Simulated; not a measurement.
# Single-point calculation of C$_{9}$H$_{12}$

- system: C$_{9}$H$_{12}$
- method: RKS B97/STO-3G

The geometry comes from this level: PBE0-D4/def2-TZVP.

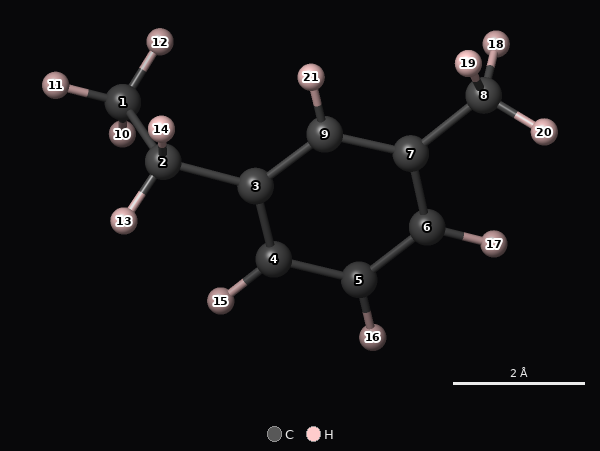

**Figure 1.** The structure as given in the input (ball-and-stick view, seen at a tilt; atoms are numbered from 1 in the order of the input). Bond lengths as drawn: C–C 1.39 to 1.53 Å and C–H 1.08 to 1.09 Å.

The input
```yaml
crystal:
  periodic: [true, true, true]
  atoms:
    - {symbol: C, position_ang: [1.255584, -1.432314, -2.257570]}
    - {symbol: C, position_ang: [1.734236, -0.342814, -1.303207]}
    - {symbol: C, position_ang: [0.609568, 0.245123, -0.501215]}
    - {symbol: C, position_ang: [-0.113819, 1.333378, -0.977973]}
    - {symbol: C, position_ang: [-1.176003, 1.843174, -0.248786]}
    - {symbol: C, position_ang: [-1.529688, 1.271889, 0.963261]}
    - {symbol: C, position_ang: [-0.824696, 0.181425, 1.462728]}
    - {symbol: C, position_ang: [-1.215286, -0.459297, 2.759835]}
    - {symbol: C, position_ang: [0.240694, -0.312837, 0.717878]}
    - {symbol: H, position_ang: [0.519075, -1.036829, -2.961050]}
    - {symbol: H, position_ang: [2.087233, -1.846789, -2.832603]}
    - {symbol: H, position_ang: [0.780983, -2.249062, -1.708478]}
    - {symbol: H, position_ang: [2.227623, 0.449935, -1.873534]}
    - {symbol: H, position_ang: [2.487167, -0.756901, -0.625806]}
    - {symbol: H, position_ang: [0.164386, 1.788930, -1.923122]}
    - {symbol: H, position_ang: [-1.727988, 2.698110, -0.623510]}
    - {symbol: H, position_ang: [-2.357732, 1.680587, 1.533345]}
    - {symbol: H, position_ang: [-1.944869, -1.258844, 2.596437]}
    - {symbol: H, position_ang: [-0.352650, -0.902898, 3.260654]}
    - {symbol: H, position_ang: [-1.670697, 0.263227, 3.439654]}
    - {symbol: H, position_ang: [0.806866, -1.157196, 1.103052]}
basis:
  gaussian: {orbitals: STO-3G}
hamiltonian: {xc: {name: B97}}
```

Run as:
```bash
dft run in.yaml --threads 2 --pin off --events-out ev --progress --plain --max-ram 22528MiB --backend cpu
```

The program's output
```
Error: YAML parse error: error: line 2 column 3: crystal: missing field `lattice` (a structure is typed as `lattice` and `atoms`, a molecule's as `atoms` in Å alone, or read from a run's directory, `checkpoint`)
 --> <input>:2:3
  |
1 | crystal:
2 |   periodic: [true, true, true]
  |   ^ crystal: missing field `lattice` (a structure is typed as `lattice` and `atoms`, a molecule's as `atoms` in Å alone, or read from a run's directory, `checkpoint`)
3 |   atoms:
4 |     - {symbol: C, position_ang: [1.255584, -1.432314, -2.257570]}
  |
```

Outcome

| quantity | value |
| --- | --- |
| outcome | refused by the program |
| hardware | 2 CPU threads, shared host |

Diagnosis

A setting was made wrong on purpose: periodic. The program refused the input: “YAML parse error: error: line 2 column 3: crystal: missing field `lattice` (a structure is typed as `lattice` and `atoms`, a molecule's as `atoms` in Å alone, or read from a run's directory, `checkpoint`) --> <input>:2:3 | 1 | crystal: 2 | periodic: [true, true, true] | ^ crystal: missing field `lattice` (a structure …”

Cost: the run behind this (21 atoms in its input) lasted 0.05 s of wall time on 2 threads of AMD EPYC 7R13. The machine was shared, and the program was a development build.
